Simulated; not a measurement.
# GaN: Wannier-function calculation

- system: GaN (Fm-3m, 2 atoms in the cell)
- method: maximally localised Wannier functions of r2SCAN bands, plane waves, PAW, no spin polarisation

The structure was built on a prototype by a generator. The geometry comes from this level: r2SCAN. It belongs to a series of runs on one base structure; here: cation s and anion p, disentangled.

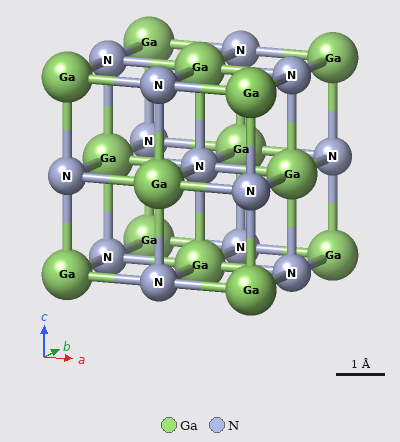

**Figure 1.** The structure (ball-and-stick view of the cell 4 times as large as that of the calculation, set on its symmetry axes, seen slightly off an axis). Near neighbours in the crystal (not all of them lie inside the picture): Ga has 6 N at 2.11 Å; N has 6 Ga at 2.11 Å.

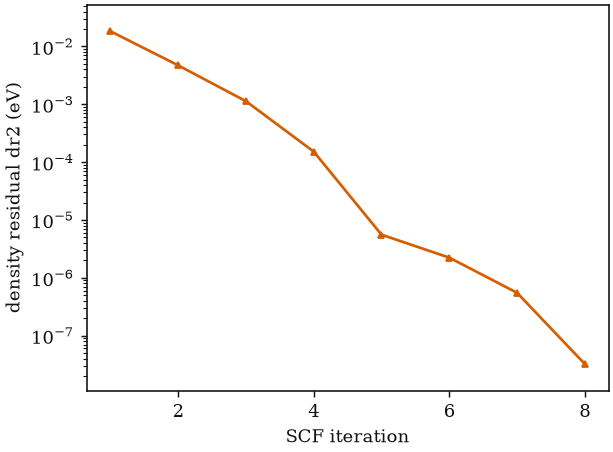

**Figure 2.** Convergence of the self-consistent field: density residual dr2 against the SCF iteration. The residual falls at every step.

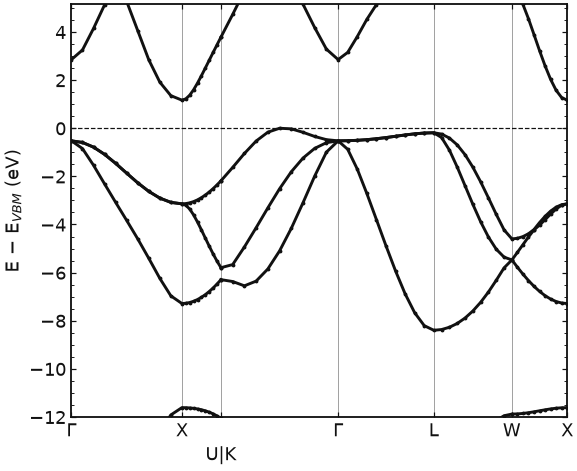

**Figure 3.** Band structure along Γ–X–U|K–Γ–L–W–X, with energies from the valence-band top. There is a gap of 1.17 eV on this path, indirect, from between K and Γ to X.

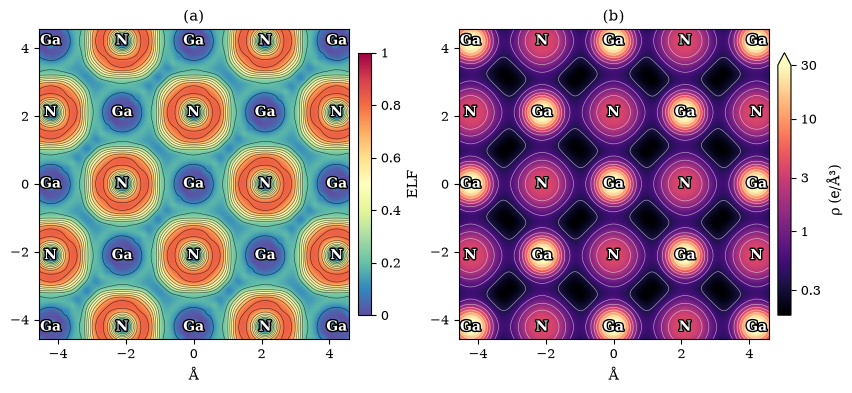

**Figure 4.** (a) electron localisation function; (b) valence electron density on the (100) plane of the conventional cell. The section cuts through Ga and N sites. Ga–N (2.11 Å): the density is about 0.53 e/Å³ at the midpoint; the ELF is about 0.40 at the midpoint. Away from the nuclei the density in this plane falls to 0.18 e/Å³ at its lowest. In a PAW calculation such maps are meaningful between the atoms, not at the nuclei.

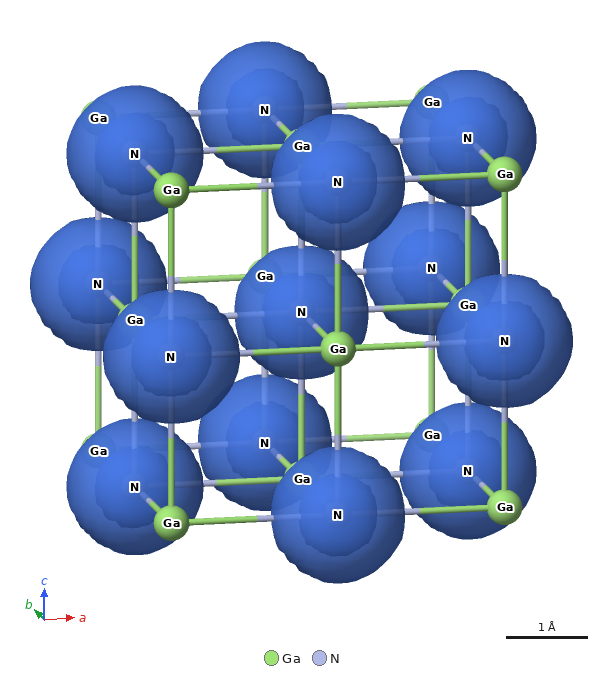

**Figure 5.** Isosurface of the ELF at 0.75 (blue), seen slightly off an axis. Only the valence region is drawn (cores and ρ < 0.01 e/Å³ removed). Sticks mark near contacts. The outline is the cell set on symmetry axes. Profiles from the grid: Ga–N (2.11 Å): the ELF is about 0.40 at the midpoint.

The input and output of the run follow.

### Input
```yaml
crystal:
  lattice:
    - [0.0, 2.108515235, 2.108515235]
    - [2.108515235, 0.0, 2.108515235]
    - [2.108515235, 2.108515235, 0.0]
  atoms:
    - { symbol: Ga, position: [0.0, 0.0, 0.0] }
    - { symbol: "N", position: [0.5, 0.5, 0.5] }
kpoints:
  mp_grid: { grid: [8, 8, 8] }
  band_path:
    path:
      - [[0.0, 0.0, 0.0], [0.5, 5.437279695198e-35, 0.5], [0.625, 0.25, 0.625]]
      - [[0.375, 0.375, 0.75], [0.0, 0.0, 0.0], [0.5, 0.5, 0.5], [0.5, 0.25, 0.75], [0.5, 5.437279695198e-35, 0.5]]
    npoints: 10
hamiltonian:
  xc: r2scan
scf:
  occupations: { method: fixed }
  n_extra_bands: 6
output:
  forces: false
  stress: false
  eigenvalues: true
  wannier:
    kmesh: [6, 6, 6]
    projections: [{ species: Ga, l: s, shell: 4 }, { species: "N", l: p, shell: 2 }]
    minimise: true
    write_hr: true
    conv_tol: 1.0e-08
    max_iter: 3000
    disentanglement: { window: [3.04, 26.23], frozen_window: [6.04, 15.03] }
  write_density: true
  write_potential: true
  elf: true
  volumetric_format: npy
```

### File wannier.win
```
! dft wannier90 interface
! projections by site (counted from 0) and shell: 0 4S, 1 2P
! states of the run's bands (counted from 1): 1-13
num_bands = 13
num_wann  = 4
num_iter  = 2000
conv_tol = 1e-8
conv_window = 5
dis_win_min = 3.04
dis_win_max = 26.23
dis_froz_min = 6.04
dis_froz_max = 15.03
dis_num_iter = 10000
guiding_centres = true
write_hr = true

begin unit_cell_cart
Ang
                      0.0              2.108515235              2.108515235
              2.108515235                      0.0              2.108515235
              2.108515235              2.108515235                      0.0
end unit_cell_cart

begin atoms_frac
Ga                       0.0                      0.0                      0.0
N                        0.5                      0.5                      0.5
end atoms_frac

mp_grid = 6 6 6
```

Command:
```bash
dft run input.yaml --threads 4 --pin off --max-ram 3686MiB --backend cpu --events-out ev --progress --plain --runs-dir out
```

### The program's output
```
scf.n_extra_bands = 6 over 9 filled bands (N_el = 18.0): the run solves 15 bands
Engine: dft, aarch64-unknown-linux-gnu
Pseudopotentials: kind: paw
Pseudopotential: Ga, paw, valence charge 13, recommended cutoff 500 eV (meta_gga), Ga.paw
Pseudopotential: N, paw, valence charge 5, recommended cutoff 500 eV (meta_gga), N.paw
Functional definition: r2SCAN
  parameter k0 = 0.174
  parameter k1 = 0.065
  parameter a1 = 4.9479
  exchange = r2scan_x(k0 = k0, k1 = k1, a1 = a1)
  correlation = r2scan_c
Crystal: 2 atoms, lattice volume = 18.748 Å³
Basis set: ecut = 500 eV, 531 PW (Γ), exchange–correlation on 96×96×96 points (64 copies of the dense FFT grid, shifted against one another)
Bands: 15, of which v1, the nominal top of the filled ones, is band 9 counted from 1 (8 counted from 0)
Symmetry: 48 space group operations
Space group: Fm-3m (ITA 225), of the structure as read, at distance tolerance 2.7e-5 Å
k-points: 29 of 512
Non-local potential: Ga, projectors of the file, l = 0: 2, l = 1: 2, l = 2: 3, l = 3: 1
Non-local potential: N, projectors of the file, l = 0: 2, l = 1: 2, l = 2: 1
PAW form: soft (Blöchl's): semilocal exchange-correlation on the pseudo side does not see the compensation charge
PAW frozen core: Ga, regenerated for the run's functional (the file was generated under x = pbe(κ = 0.804, μ = 0.2195149727645171), c = pbe(β = 0.06672455060314922))
PAW frozen core: N, regenerated for the run's functional (the file was generated under x = pbe(κ = 0.804, μ = 0.2195149727645171), c = pbe(β = 0.06672455060314922))
PAW one-centre angular grid: Ga, 590 points (default); XC on 160 Gauss nodes
PAW one-centre angular grid: N, 302 points (default); XC on 160 Gauss nodes
Initial density: superposition of atomic densities (neutral atoms: chi_scale 0, normalization atom), corrected by the library's trained network
Initial wavefunctions: pseudopotential atomic-orbital guess
Functional: x = r2scan, c = r2scan; τ floored in thin density (d = 2e-4 eV/Å³)
SCF iter   1: F=—  HF=-4175.380477 eV  |F-HF|=—  |Δ(HF+E_count)|=         —  Δρ=1.66e-2  dr2=1.83e-2  dr2_τ=9.34e-2  ethr=1.77e-3  ⟨swp⟩=4.1  Hψ=1938  notcnv=0  defer=82
preconditioner: auto → none  [insulator: Δε(μ)=1.138 eV  Ē_g=23.981 eV  n_scr=8 (ndim 8)  ℏωp=36.4 eV  f_vac=0.000  ε∞_Penn≈3.3]
SCF iter   2: F=—  HF=-4175.436032 eV  |F-HF|=—  |Δ(HF+E_count)|=   5.56e-2  Δρ=6.89e-3  dr2=4.71e-3  dr2_τ=8.69e-5  ethr=1.02e-4  ⟨swp⟩=2.2  Hψ=1010  notcnv=0  defer=112
SCF iter   3: F=—  HF=-4175.436416 eV  |F-HF|=—  |Δ(HF+E_count)|=   3.84e-4  Δρ=4.10e-3  dr2=1.13e-3  dr2_τ=1.19e-4  ethr=2.62e-5  ⟨swp⟩=2.5  Hψ=672  notcnv=0  defer=113
SCF iter   4: F=—  HF=-4175.436396 eV  |F-HF|=—  |Δ(HF+E_count)|=   1.91e-5  Δρ=1.01e-3  dr2=1.52e-4  dr2_τ=4.15e-5  ethr=6.26e-6  ⟨swp⟩=2.7  Hψ=666  notcnv=0  defer=113
SCF iter   5: F=—  HF=-4175.436371 eV  |F-HF|=—  |Δ(HF+E_count)|=   2.51e-5  Δρ=1.74e-4  dr2=5.56e-6  dr2_τ=3.57e-7  ethr=8.42e-7  ⟨swp⟩=2.1  Hψ=546  notcnv=0  defer=85
SCF iter   6: F=—  HF=-4175.436371 eV  |F-HF|=—  |Δ(HF+E_count)|=   5.47e-9  Δρ=1.09e-4  dr2=2.23e-6  dr2_τ=1.55e-7  ethr=3.09e-8  ⟨swp⟩=2.0  Hψ=640  notcnv=0  defer=46
SCF iter   7: F=—  HF=-4175.436371 eV  |F-HF|=—  |Δ(HF+E_count)|=   3.86e-7  Δρ=5.36e-5  dr2=5.50e-7  dr2_τ=6.46e-9  ethr=1.24e-8  ⟨swp⟩=1.0  Hψ=398  notcnv=0  defer=46
SCF iter   8: F=-4175.436371 eV  HF=-4175.436371 eV  |F-HF|=2.13e-8  |Δ(HF+E_count)|=   1.15e-7  Δρ=1.28e-5  dr2=3.23e-8  dr2_τ=3.39e-10  ethr=5.56e-10  ⟨swp⟩=5.8  Hψ=1767  notcnv=0
SCF 1 converged in 8 iterations: F = -4175.436371 eV  dr2 = 3.23e-8
  greatest PAW one-centre occupation: 0.996 electrons in one spin orbital (limit 2), on the Ga atom at site 0 (counted from 0), in its partial waves of l = 2
NSCF: frozen V_eff on 62 k-points
NSCF: frozen V_eff on 19 k-points
the Wannier pass solved 19 of the 216 points of its mesh, and has the states at the others by symmetry: states obtained by the crystal's operations at points that were solved too leave a residual of 5.09e-13 eV (read by the count's bands and the next), within 4.17e-6 eV
NSCF: frozen V_eff on 19 k-points
the Wannier pass solved 19 of the 216 points of its mesh, and has the states at the others by symmetry: states obtained by the crystal's operations at points that were solved too leave a residual of 4.02e-13 eV (read by the count's bands and the next), within 4.17e-6 eV
SCF converged after 8 iterations
Free energy (F): -4175.436371 eV
Harris-Foulkes:  -4175.436371 eV  (|F-HF|=2.13e-8)
Internal energy: -4175.436371 eV  (E = F + TS)
E sigma→0 (E₀):  -4175.436371 eV
Fermi energy:    13.039198 eV
--- Per-component energies (eV) ---
  E_band       = 38.698778
  E_kinetic    = 248.513733
  E_local      = -1664.626543  (includes V_loc(G=0)·N_el)
  E_nonlocal   = 479.651550
  E_hartree    = 785.216073
  E_xc         = -121.587699
  E_vxc        = -143.115858  (∫ρ·V_xc dr)
  E_paw        = -2141.453938  (= ΣΔE_a)
  E_vpaw       = -459.713834  (= ΣTr[D̂ρ^β])
  E_aug_tail   = -0.000015  (compensation charges beyond the density's cutoff)
  E_vtau       = 7.559105  (kinetic-family band-sum trace: ∫τ·v_τ [+ j·A + Jᵃ·Aᵃ] dr)
  E_ewald      = -1760.466897
  E_core_change = -0.682634  (= ΣΔE_core)
  E_smearing   = -0.000000  (= −TS)
  E_closure    = 0.000000  (closes the sum)
  Σ components = -4175.436371   (vs F -4175.436371, Δ=0.00e0)
--- Band table (eV; the first three rows and the last of 29) ---
  k-point 0: bands = ["-5.0718", "-1.4406", "-1.4406", "-1.4406", "-1.3601", "-1.3601", "12.5390", "12.5390", "12.5390", "15.9159", "28.4493", "28.4493", "28.4493", "30.0673", "30.0673"]
  k-point 1: bands = ["-4.7659", "-1.4523", "-1.4335", "-1.4335", "-1.3743", "-1.3743", "10.8724", "12.5730", "12.5730", "17.2326", "25.6034", "27.4498", "27.4498", "29.8802", "30.0129"]
  k-point 2: bands = ["-3.9044", "-1.5023", "-1.5023", "-1.4829", "-1.3212", "-1.3212", "8.1795", "12.6746", "12.6746", "18.6090", "23.6069", "25.2001", "25.2001", "29.6124", "31.7071"]
  k-point 28: bands = ["-3.1083", "-1.4462", "-1.4319", "-1.4319", "-1.1639", "1.1836", "7.5899", "7.5899", "8.4640", "18.8120", "23.8217", "24.3462", "24.3462", "32.7604", "32.7604"]
Wannier search: line search 1 of at most 3000: gauge-dependent spread (as the search counts it) 0.1444223 Å², largest recent change 1.4e-1 Å² and fall left 1.1e-4 Å² against conv_tol 1.0e-8 Å², 0 stops escaped
```

### File rho_z.tsv
```
# z_ang	rho[e/angstrom^3]
# format = dft-planar-average/11
# lattice	0.000000000	2.108515235	2.108515235
# lattice	2.108515235	0.000000000	2.108515235
# lattice	2.108515235	2.108515235	0.000000000
# sites	2
# site	31	0.000000000	0.000000000	0.000000000
# site	7	2.108515235	2.108515235	2.108515235
0.000000	2.318920e0
0.124245	2.113096e0
0.248491	1.625002e0
0.372736	1.114770e0
0.496982	7.579137e-1
0.621227	5.792205e-1
0.745473	5.262179e-1
0.869718	5.443296e-1
0.993964	5.977212e-1
1.118209	6.611099e-1
1.242455	7.147597e-1
1.366700	7.480189e-1
1.490945	7.589395e-1
1.615191	7.480189e-1
1.739436	7.147597e-1
1.863682	6.611099e-1
1.987927	5.977212e-1
2.112173	5.443296e-1
2.236418	5.262179e-1
2.360664	5.792205e-1
2.484909	7.579137e-1
2.609154	1.114770e0
2.733400	1.625002e0
2.857645	2.113096e0
```

### File v_z.tsv
```
# z_ang	v_es[eV]	v_tot[eV]
# format = dft-planar-average/11
# xc	r2scan
# density_cutoff_ev	2000
# datasets	Ga=:simpson_from_first_knot:soft:shift=0	N=:simpson_from_first_knot:soft:shift=0
# lattice	0.000000000	2.108515235	2.108515235
# lattice	2.108515235	0.000000000	2.108515235
# lattice	2.108515235	2.108515235	0.000000000
# sites	2
# site	31	0.000000000	0.000000000	0.000000000
# site	7	2.108515235	2.108515235	2.108515235
0.000000	5.451584e0	-6.202385e0
0.124245	5.535778e0	-6.171373e0
0.248491	5.788146e0	-6.096213e0
0.372736	6.198974e0	-5.884689e0
0.496982	6.755889e0	-5.432874e0
0.621227	7.270367e0	-5.064465e0
0.745473	7.509766e0	-5.104534e0
0.869718	7.450050e0	-5.465397e0
0.993964	7.151492e0	-6.017513e0
1.118209	6.656968e0	-6.675764e0
1.242455	6.050071e0	-7.338703e0
1.366700	5.541230e0	-7.888914e0
1.490945	5.348163e0	-8.115405e0
1.615191	5.541230e0	-7.888914e0
1.739436	6.050071e0	-7.338703e0
1.863682	6.656968e0	-6.675764e0
1.987927	7.151492e0	-6.017513e0
2.112173	7.450050e0	-5.465397e0
2.236418	7.509766e0	-5.104534e0
2.360664	7.270367e0	-5.064465e0
2.484909	6.755889e0	-5.432874e0
2.609154	6.198974e0	-5.884689e0
2.733400	5.788146e0	-6.096213e0
2.857645	5.535778e0	-6.171373e0
```

### Key numbers

| quantity | value |
| --- | --- |
| outcome | converged |
| space group (tolerance 0.01 Å) | Fm-3m (225) |
| electrons treated | 18 |
| free energy | −4175.4364 eV |
| total spread of the Wannier functions | 6.017 Å² |
| Fermi energy | 13.039 eV |
| gap on the k-point mesh | 1.19 eV |
| hardware | 4 threads of Arm Neoverse V1, 24 GiB of memory available, shared host |
| wall time | 1.8 s (CPU time 5.5 s) |
| peak memory | 0.33 GiB |
